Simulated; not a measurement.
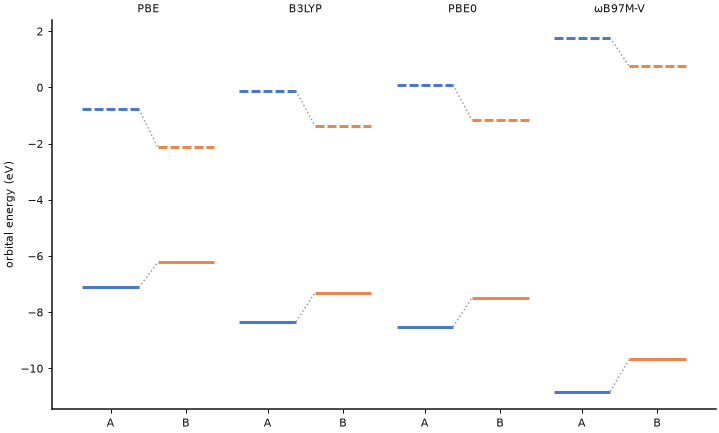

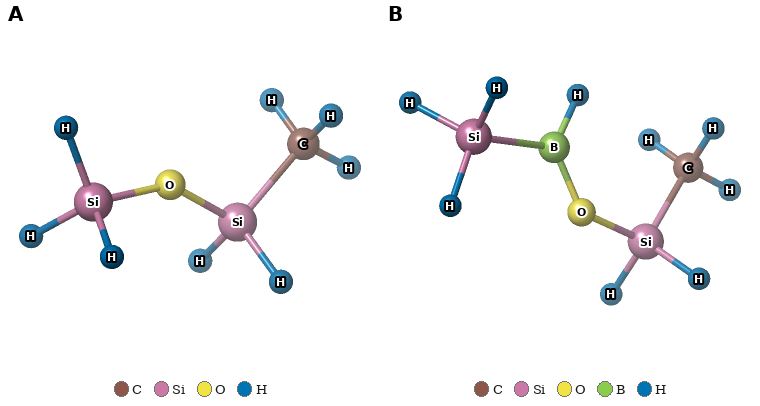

One change: A, CH₈OSi₂ (SMILES C[SiH2]O[SiH3]), becomes B, CH₉BOSi₂ (SMILES C[SiH2]OB[SiH3]). SiH₃ on O is replaced by BSiH₄ (bound through B). HOMO (solid) and LUMO (dashed) computed in def2-TZVPP at PBE0-D4/def2-TZVP geometries, both minima by their frequencies, gas phase. Empty levels above zero depend strongly on the basis.

**What does the change do to HOMO and LUMO?**

PBE: the HOMO rises by 0.89 eV, the LUMO falls by 1.35 eV, and the separation goes from 6.33 to 4.10 eV. B3LYP: the HOMO rises by 1.03 eV, the LUMO falls by 1.24 eV, and the separation goes from 8.21 to 5.94 eV. PBE0: the HOMO rises by 1.03 eV, the LUMO falls by 1.26 eV, and the separation goes from 8.61 to 6.33 eV. ωB97M-V: the HOMO rises by 1.14 eV, the LUMO falls by 1.00 eV, and the separation goes from 12.59 to 10.45 eV.

**Do the functionals agree on the effect?**

They agree on the direction for both levels; the HOMO shift lies between 0.89 and 1.14 eV and the LUMO shift between −1.35 and −1.00 eV, while the separations themselves differ by up to 6.4 eV between functionals.

Caveats: one conformer of each flexible molecule.
